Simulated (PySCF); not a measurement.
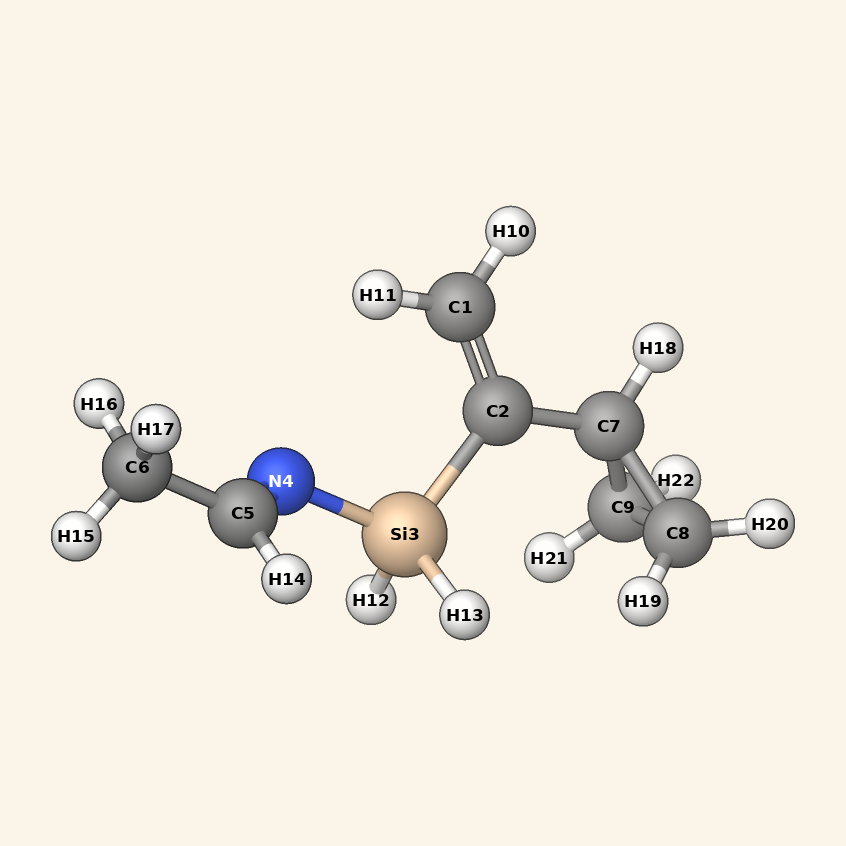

Computed geometry: PBE0-D3(BJ)/def2-SVP optimisation. No frequency run is at hand to confirm it as a minimum. Level of theory: delta-SCF UKS SCAN, pcX-2 on the ionised atom, pcseg-1 elsewhere, spin-free X2C (PySCF 2.14.0).

Give the core-electron binding energies (to vacuum; p and d levels without spin–orbit splitting) of C1 1s, C2 1s, Si3 1s, Si3 2p, N4 1s, C5 1s, C6 1s, C7 1s, C8 1s.

```csv
atom,level,binding energy (eV)
C1,1s,289.5
C2,1s,289.8
Si3,1s,1846.2
Si3,2p,106.6
N4,1s,403.8
C5,1s,291.9
C6,1s,290.9
C7,1s,290.6
C8,1s,290.4
```

Time and hardware: the PySCF run behind this (22 atoms in its input) took 6 min on one thread of Arm Neoverse N1, with a peak memory of 0.72 GiB. The host was shared with other jobs, which can slow a run.
